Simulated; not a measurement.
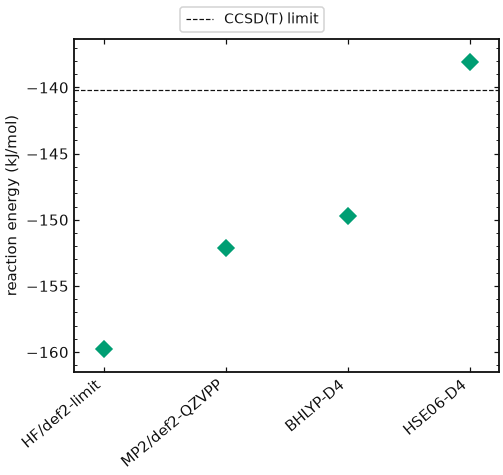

Electronic reaction energy of GaBH₃F ([BH2][GaH][F]) + HI (I) → GaHIF ([F][GaH][I]) + BH₃ (B) (SMILES in brackets) at several levels (functionals in def2-TZVPP unless a basis is named), isolated molecules at PBE0-D4 triple-zeta geometries, minima by their frequencies, no zero-point or thermal terms. The line is frozen-core CCSD(T) at the basis limit (MP2 extrapolated from triple and quadruple zeta, plus CCSD(T) less MP2 in a smaller set). The distance of MP2/def2-QZVPP to the limit includes basis error. Core potentials past Kr.

### What range do the values span, the line included?

From −159.8 kJ/mol (HF/def2-limit) to −138.1 kJ/mol (HSE06-D4).

### Give the values.

| level | kJ/mol | less CCSD(T) limit |
| --- | --- | --- |
| HF/def2-limit | −159.8 | −19.6 |
| MP2/def2-QZVPP | −152.1 | −12.0 |
| BHLYP-D4 | −149.7 | −9.6 |
| HSE06-D4 | −138.1 | 2.1 |
| CCSD(T) limit | −140.2 | 0.0 |

Caveats: no scalar relativity up to krypton; outer-core shells are correlated without core-valence functions, which makes the correlated values less sure; spin-orbit coupling is left out, and with I it can shift these values.
